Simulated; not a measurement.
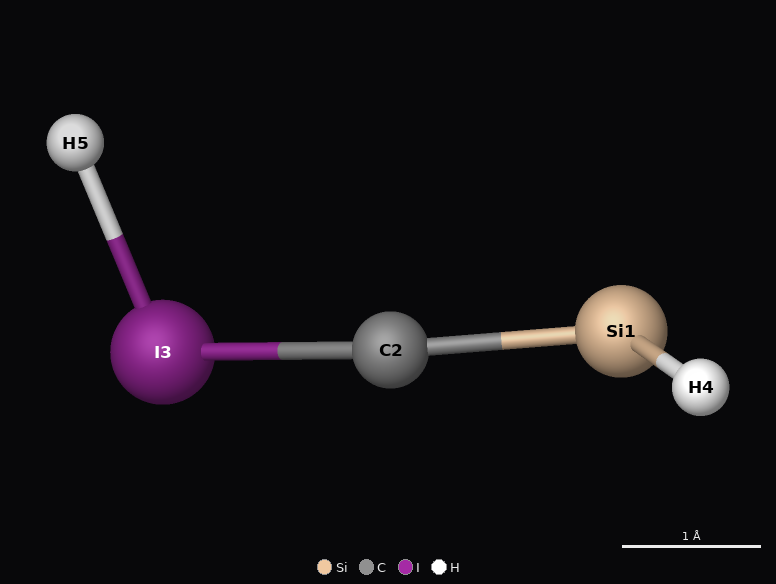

The view is orthographic, and the bar gives the scale. Charge +1, singlet. The geometry was computed by an optimisation with PBE-D4/def2-SVP. No frequency run is at hand to confirm it as a minimum.

Write Cartesian coordinates in Å in the frame of the picture: x to the right, y up, z towards the viewer, origin at the mean of the atomic positions.

```xyz
5
CH2ISi
Si   1.68  -0.14   0.19
C    0.00  -0.27   0.06
I   -1.66  -0.29  -1.05
H    2.26  -0.54   1.52
H   -2.29   1.24  -0.73
```

Cost: the calculation behind this (5 atoms in its input) took 26 s (wall time) on 2 threads of Arm Neoverse V1. The host was shared, and the program was a development build.
